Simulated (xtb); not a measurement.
## Geometry relaxation, with input and output: WN$_{4}$H$_{6}$ (part 1 of 3)

- system: WN$_{4}$H$_{6}$ (W(NH)2(NH2)2), SMILES [NH]=[W](=[NH])([NH2])[NH2]
- method: GFN2-xTB (xtb 6.7.1)

The geometry comes from this level: GFN2-xTB.

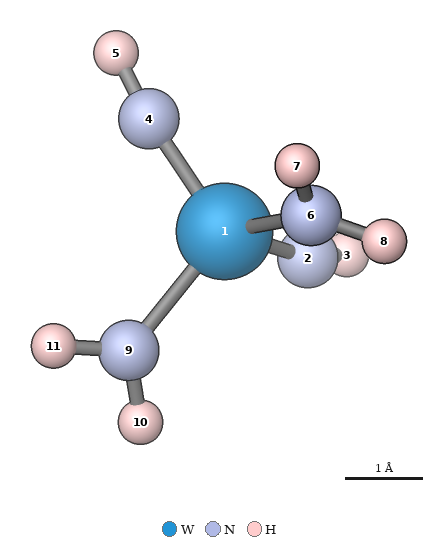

*The starting structure (ball-and-stick view, seen at a tilt; atoms are numbered from 1 in the order of the input). Sticks mark near contacts.*

Bond lengths as drawn: H–N 1.02 Å and N–W 1.79 to 2.01 Å.

The input (input.xyz):
```
11
H6N4W
W      0.18231    -0.00052     0.12932
N      0.09643     0.01909     1.91413
H      0.32840     0.02463     2.91011
N      1.83564    -0.02768    -0.54852
H      2.85169    -0.04186    -0.66373
N     -0.73236     1.65810    -0.54592
H     -0.44978     2.20258    -1.36654
H     -1.39566     2.23101    -0.01575
N     -0.76961    -1.65068    -0.51478
H     -1.45175    -2.19462     0.02259
H     -0.49533    -2.22006    -1.32092
```

File .CHRG:
```
0
```

File .UHF:
```
0
```

Hardware: 1 thread of Arm Neoverse N1, 98 GiB of memory available, shared host.

Launch command:
```bash
xtb input.xyz --ohess vtight > out.txt
```

The program's output:
```
* xtb version 6.7.1
   ID    Z sym.   atoms
    1   74 W      1
    2    7 N      2, 4, 6, 9
    3    1 H      3, 5, 7, 8, 10, 11

           -------------------------------------------------
          |                Calculation Setup                |
           -------------------------------------------------

          program call               : xtb input.xyz --ohess vtight
          coordinate file            : input.xyz
          omp threads                :                     1

           -------------------------------------------------
          |                 G F N 2 - x T B                 |
           -------------------------------------------------

      * Hamiltonian:
        H0-scaling (s, p, d)           1.850000    2.230000    2.230000
        zeta-weighting                 0.500000
      * Dispersion:
        s8                             2.700000
        a1                             0.520000
        a2                             5.000000
        s9                             5.000000
      * Repulsion:
        kExp                           1.500000    1.000000
        rExp                           1.000000
      * Coulomb:
        alpha                          2.000000
        third order                    shell-resolved
        anisotropic                    true
        a3                             3.000000
        a5                             4.000000
        cn-shift                       1.200000
        cn-exp                         4.000000
        max-rad                        5.000000

          ...................................................
          :                      SETUP                      :
          :.................................................:
          :  # basis functions                  32          :
          :  # atomic orbitals                  31          :
          :  # shells                           17          :
          :  # electrons                        32          :
          :  max. iterations                   250          :
          :  Hamiltonian                  GFN2-xTB          :
          :  restarted?                      false          :
          :  GBSA solvation                  false          :
          :  PC potential                    false          :
          :  electronic temp.          300.0000000     K    :
          :  accuracy                    1.0000000          :
          :  -> integral cutoff          0.2500000E+02      :
          :  -> integral neglect         0.1000000E-07      :
          :  -> SCF convergence          0.1000000E-05 Eh   :
          :  -> wf. convergence          0.1000000E-03 e    :
          :  Broyden damping             0.4000000          :
          :  net charge                          0          :
          :  unpaired electrons                  0          :
          ...................................................

 iter      E             dE          RMSdq      gap      omega  full diag
   1      1.1405955  0.114060E+01  0.259E+01    1.26       0.0  T
   2     -6.9904952 -0.813109E+01  0.238E+01   11.27       1.0  T
   3    -11.9413342 -0.495084E+01  0.166E+01    9.95       1.0  T
   4    -14.1264819 -0.218515E+01  0.129E+01    7.24       1.0  T
   5    -14.8713175 -0.744836E+00  0.115E+01    6.52       1.0  T
   6    -15.9880895 -0.111677E+01  0.856E+00    5.24       1.0  T
   7    -17.1957835 -0.120769E+01  0.100E+01    3.13       1.0  T
   8    -16.4590875  0.736696E+00  0.152E+01    2.63       1.0  T
   9    -16.8129852 -0.353898E+00  0.994E+00    2.19       1.0  T
  10    -16.5550055  0.257980E+00  0.742E+00    1.94       1.0  T
  11    -16.5337973  0.212082E-01  0.905E+00    2.11       1.0  T
  12    -16.7584328 -0.224636E+00  0.640E+00    2.56       1.0  T
  13    -16.9605284 -0.202096E+00  0.466E+00    2.60       1.0  T
  14    -17.2026978 -0.242169E+00  0.288E+00    2.63       1.0  T
  15    -17.2978856 -0.951878E-01  0.133E+00    2.87       1.0  T
  16    -17.3001140 -0.222847E-02  0.127E+00    2.88       1.0  T
  17    -17.3037347 -0.362070E-02  0.113E+00    2.89       1.0  T
  18    -17.3189322 -0.151975E-01  0.364E-01    3.01       1.0  T
  19    -17.3198902 -0.957918E-03  0.220E-01    3.03       1.0  T
  20    -17.3204323 -0.542165E-03  0.812E-02    3.05       1.0  T
  21    -17.3205162 -0.838419E-04  0.264E-02    3.06       1.1  T
  22    -17.3205242 -0.808644E-05  0.116E-02    3.06       2.6  T
  23    -17.3205246 -0.314155E-06  0.333E-03    3.06       9.0  T
  24    -17.3205247 -0.108217E-06  0.175E-03    3.06      17.2  T
  25    -17.3205247 -0.335191E-07  0.353E-04    3.06      85.3  T
  26    -17.3205247 -0.119570E-08  0.138E-04    3.06     218.1  T

   *** convergence criteria satisfied after 26 iterations ***

         #    Occupation            Energy/Eh            Energy/eV
      -------------------------------------------------------------
         1        2.0000           -0.6480877             -17.6354
       ...           ...                  ...                  ...
        10        2.0000           -0.4149661             -11.2918
        11        2.0000           -0.3987845             -10.8515
        12        2.0000           -0.3866638             -10.5217
        13        2.0000           -0.3607508              -9.8165
        14        2.0000           -0.3530577              -9.6072
        15        2.0000           -0.3515855              -9.5671
        16        2.0000           -0.3383865              -9.2080 (HOMO)
        17                         -0.2258415              -6.1455 (LUMO)
        18                         -0.2141345              -5.8269
        19                         -0.1661725              -4.5218
        20                         -0.1412306              -3.8431
        21                         -0.1335896              -3.6352
       ...                                ...                  ...
        31                          0.7428168              20.2131
      -------------------------------------------------------------
                  HL-Gap            0.1125450 Eh            3.0625 eV
             Fermi-level           -0.2821140 Eh           -7.6767 eV

 SCC (total)                   0 d,  0 h,  0 min,  0.012 sec
 SCC setup                      ...        0 min,  0.000 sec (  0.720%)
 Dispersion                     ...        0 min,  0.000 sec (  0.621%)
 classical contributions        ...        0 min,  0.000 sec (  0.089%)
 integral evaluation            ...        0 min,  0.001 sec (  8.819%)
 iterations                     ...        0 min,  0.009 sec ( 70.345%)
 molecular gradient             ...        0 min,  0.002 sec ( 18.499%)
 printout                       ...        0 min,  0.000 sec (  0.782%)

         :::::::::::::::::::::::::::::::::::::::::::::::::::::
         ::                     SUMMARY                     ::
         :::::::::::::::::::::::::::::::::::::::::::::::::::::
         :: total energy             -17.159189257695 Eh    ::
         :: gradient norm              0.000505187095 Eh/a0 ::
         :: HOMO-LUMO gap              3.062505100662 eV    ::
         ::.................................................::
         :: SCC energy               -17.320503183934 Eh    ::
         :: -> isotropic ES            0.038207024838 Eh    ::
         :: -> anisotropic ES          0.011732201978 Eh    ::
         :: -> anisotropic XC          0.009665433283 Eh    ::
         :: -> dispersion             -0.006826159984 Eh    ::
         :: repulsion energy           0.161313926238 Eh    ::
         :: add. restraining           0.000000000000 Eh    ::
         :: total charge              -0.000000000000 e     ::
         :::::::::::::::::::::::::::::::::::::::::::::::::::::

      -----------------------------------------------------------
     |                   =====================                   |
     |                        A N C O P T                        |
     |                   =====================                   |
     |               Approximate Normal Coordinate               |
     |                Rational Function Optimizer                |
      -----------------------------------------------------------

          ...................................................
          :                      SETUP                      :
          :.................................................:
          :   optimization level         verytight          :
          :   max. optcycles                   220          :
          :   ANC micro-cycles                  20          :
          :   degrees of freedom                27          :
          :.................................................:
          :   RF solver                   davidson          :
          :   write xtbopt.log                true          :
          :   linear?                        false          :
          :   energy convergence         0.1000000E-06 Eh   :
          :   grad. convergence          0.2000000E-03 Eh/α :
          :   maximum RF displ.          1.0000000          :
          :   Hlow (freq-cutoff)         0.1000000E-01      :
          :   Hmax (freq-cutoff)         5.0000000          :
          :   S6 in model hess.         20.0000000          :
          ...................................................

generating ANC from exact Hessian ...
Using Lindh-Hessian (1995)
 Shifting diagonal of input Hessian by    9.7063477381329148E-003
 Lowest  eigenvalues of input Hessian
    0.000000    0.000000    0.000000    0.000000    0.000000    0.000000
    0.010000    0.010059    0.011754    0.014725    0.015331    0.016881
    0.019730    0.020568    0.020928    0.035009    0.039130    0.052498
 Highest eigenvalues
    1.104714    1.122465    1.234665    1.235223    1.371372    1.501593

........................................................................
.............................. CYCLE    1 ..............................
........................................................................

 iter      E             dE          RMSdq      gap      omega  full diag
   1    -17.3205247 -0.173205E+02  0.195E-05    3.06       0.0  T
   2    -17.3205247  0.492051E-11  0.517E-05    3.06     583.5  T
   3    -17.3205247 -0.652634E-11  0.124E-05    3.06    2427.1  T
     SCC iter.                  ...        0 min,  0.001 sec
     gradient                   ...        0 min,  0.002 sec
 * total energy  :   -17.1591893 Eh     change       -0.2934328E-09 Eh
   gradient norm :     0.0005057 Eh/α   predicted     0.0000000E+00 (-100.00%)
   displ. norm   :     0.0101077 α      lambda       -0.8996099E-06
   maximum displ.:     0.0071885 α      in ANC's #2, #7, #8, ...

........................................................................
.............................. CYCLE    2 ..............................
........................................................................

 iter      E             dE          RMSdq      gap      omega  full diag
   1    -17.3205606 -0.173206E+02  0.250E-02    3.06       0.0  T
   2    -17.3205464  0.142109E-04  0.896E-02    3.06       1.0  T
   3    -17.3205614 -0.150071E-04  0.118E-02    3.06       2.6  T
   4    -17.3205614  0.462278E-07  0.127E-02    3.06       2.4  T
   5    -17.3205616 -0.277944E-06  0.319E-03    3.06       9.5  T
   6    -17.3205616 -0.118542E-08  0.317E-03    3.06       9.5  T
   7    -17.3205617 -0.141936E-07  0.262E-04    3.06     115.0  T
   8    -17.3205617  0.343725E-09  0.421E-04    3.06      71.7  T
     SCC iter.                  ...        0 min,  0.003 sec
     gradient                   ...        0 min,  0.002 sec
 * total energy  :   -17.1591887 Eh     change        0.5816420E-06 Eh
   gradient norm :     0.0003860 Eh/α   predicted    -0.4486059E-06 (-177.13%)
   displ. norm   :     0.0075803 α      lambda       -0.1500878E-05
   maximum displ.:     0.0046518 α      in ANC's #2, #8, #1, ...

........................................................................
.............................. CYCLE    3 ..............................
........................................................................

 iter      E             dE          RMSdq      gap      omega  full diag
   1    -17.3205769 -0.173206E+02  0.180E-02    3.06       0.0  T
   2    -17.3205696  0.723423E-05  0.599E-02    3.06       1.0  T
   3    -17.3205772 -0.756614E-05  0.721E-03    3.06       4.2  T
   4    -17.3205771  0.103435E-06  0.817E-03    3.06       3.7  T
   5    -17.3205772 -0.125941E-06  0.380E-03    3.06       7.9  T
   6    -17.3205773 -0.250030E-07  0.146E-03    3.06      20.7  T
   7    -17.3205773 -0.293509E-08  0.127E-04    3.06     236.9  T
   8    -17.3205773  0.602256E-10  0.171E-04    3.06     176.5  T
     SCC iter.                  ...        0 min,  0.003 sec
     gradient                   ...        0 min,  0.002 sec
 * total energy  :   -17.1591895 Eh     change       -0.8333339E-06 Eh
   gradient norm :     0.0003416 Eh/α   predicted    -0.7495472E-06 ( -10.05%)
   displ. norm   :     0.0051705 α      lambda       -0.4712595E-06
   maximum displ.:     0.0027711 α      in ANC's #7, #10, #11, ...

........................................................................
.............................. CYCLE    4 ..............................
........................................................................
```

Timing: the xtb run behind this (11 atoms in its input) took 0.54 s on one thread of Arm Neoverse N1. The machine was shared with other jobs.
